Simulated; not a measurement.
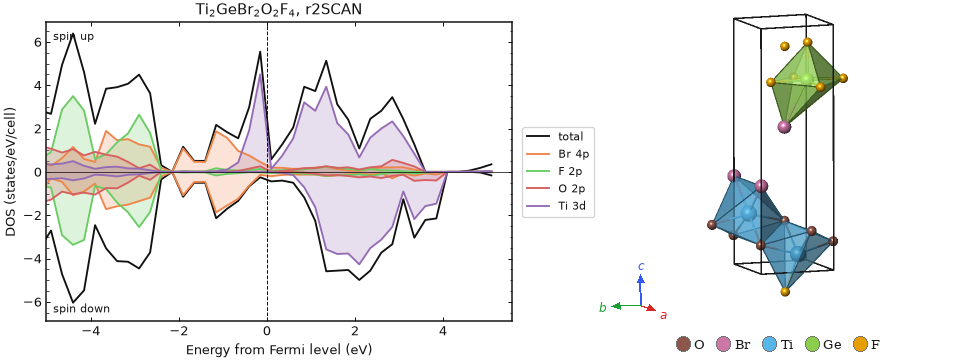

Density of states, beside the structure. Energies are counted from the Fermi level. The partial curves are projected on Löwdin-orthogonalised atomic shells. Spin-down states are drawn negative.

Calculation on Ti₂GeBr₂O₂F₄ (interface cell), 11 atoms in the cell.

Method: DFT with r2SCAN, PAW plane waves, spin-polarised, 5×5×2 k mesh, Fermi-Dirac smearing of 0.1 eV.

What is the density of states at the Fermi level?

Answer. It is a metal. The density of states at the Fermi level isn't well fixed here: it changes fast, and within 0.3 eV it runs from 1 to 5.8 per eV and cell.

What do the unequal spin channels mean for the moment?

Answer. The two spin channels differ: the cell has a net moment of 1.8 μB, with spin up in the majority.

The atoms aren't at rest in this cell (largest force 3.3 eV/Å), so the relaxed material can differ.

The run behind this (11 atoms in its input) took 3.7 min of wall time on 2 threads (processor not recorded). The program was a development build.
